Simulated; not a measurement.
# Ge8F (slab): what the fields show

```yaml
crystal:
  lattice:
    - [8.04538, 0.00000, 0.00000]
    - [-4.02269, 6.96750, 0.00000]
    - [0.00000, 0.00000, 17.78426]
  atoms:
    - { symbol: Ge, position: [0.16667, 0.33333, 0.26339] }
    - { symbol: Ge, position: [0.16667, 0.83333, 0.26339] }
    - { symbol: Ge, position: [0.66667, 0.33333, 0.26339] }
    - { symbol: Ge, position: [0.66667, 0.83333, 0.26339] }
    - { symbol: Ge, position: [0.33333, 0.16667, 0.22492] }
    - { symbol: Ge, position: [0.33333, 0.66667, 0.22492] }
    - { symbol: Ge, position: [0.83333, 0.16667, 0.22492] }
    - { symbol: Ge, position: [0.83333, 0.66667, 0.22492] }
    - { symbol: F, position: [0.38889, 0.38889, 0.42084] }
```

A point of a scan over the structure, not its minimum; not relaxed (largest force 0.9 eV/Å); PAW files of the earlier set (soft_1); spin-polarised.

The calculation used an electronic-structure code, DFT PBE+D3(BJ), scalar-relativistic, plane waves, PAW.

In a PAW calculation such maps are meaningful between the atoms, not at the nuclei.

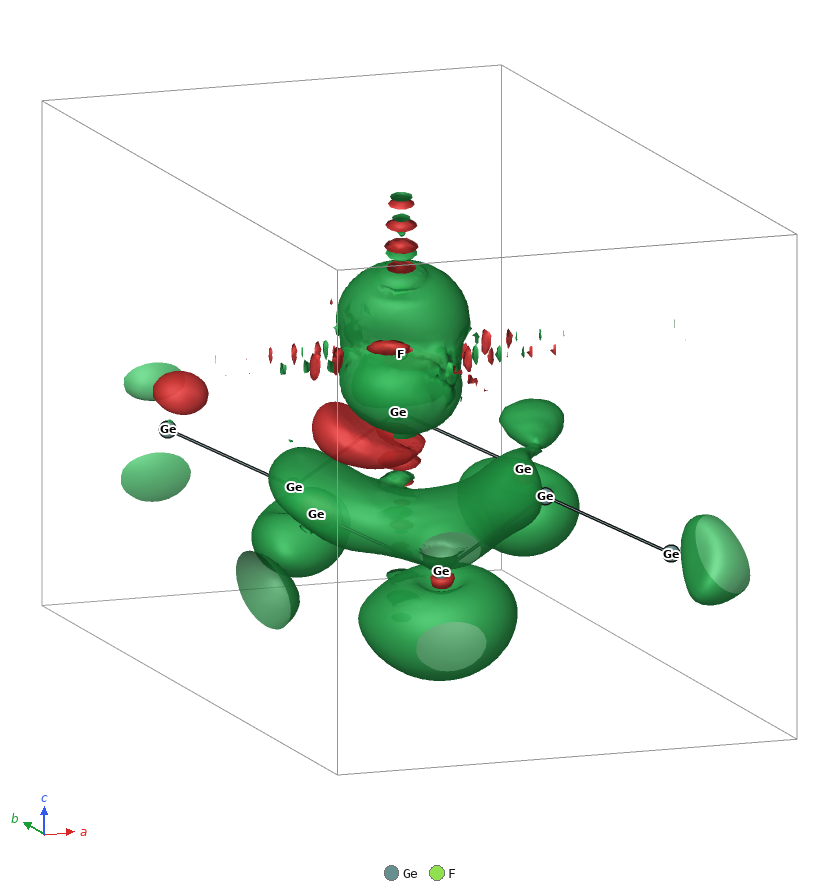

Figure 1. Isosurfaces of the magnetisation density (up minus down) at +0.0015 (green) and −0.0015 e/Å³ (red), seen at an oblique angle. Sticks mark near contacts.

> Where is the spin, and how is it ordered?

The spin density sits on F: +0.4 μB in one cell of 9 atoms: a single local moment. The cell of the calculation (9 atoms) carries 0.5 μB of net spin moment.

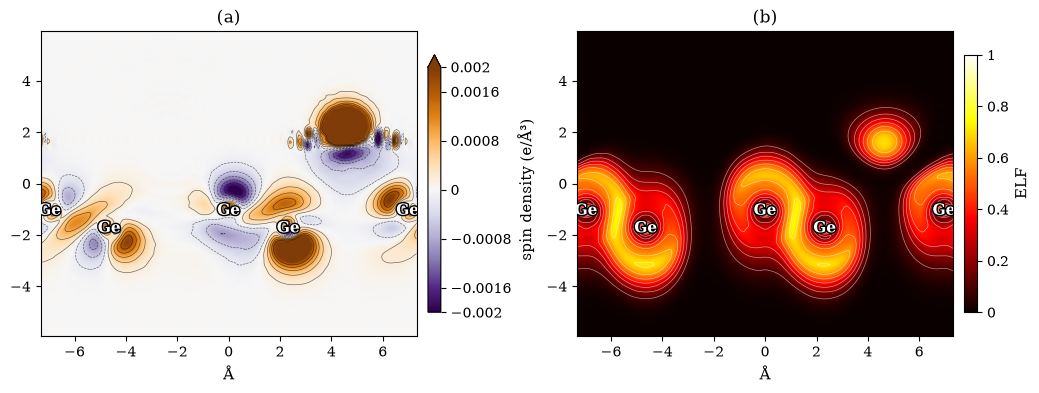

Figure 2. (a) spin density; (b) electron localisation function on the (110) plane of the calculation cell, a cut from vacuum to vacuum.

> Describe what can be read from this map.

- The section cuts through Ge sites.
- Atoms just off the plane (F, 0.9 Å away) can leave unmarked features too.
- Ge–Ge (2.42 Å): the ELF peaks at about 0.75 between the atoms.
- The features right at Ge lie inside the PAW spheres, where the map follows smoothed inner orbitals and isn't to be read closely.

> Does the calculation give a band gap?

It is metallic or semimetallic at this level of theory: no gap opens.

Cost: the PBE+D3(BJ) single point behind this (9 atoms in its input) took 2.5 min (wall time) on 2 threads of AMD EPYC 9R45 (Zen 5), with a peak memory of 2.5 GiB. Command: `dft run input.yaml --threads 2 --pin off --max-ram 6144MiB --backend cpu --events-out ev --progress --plain --runs-dir out`. The host was shared, and the program was a development build.
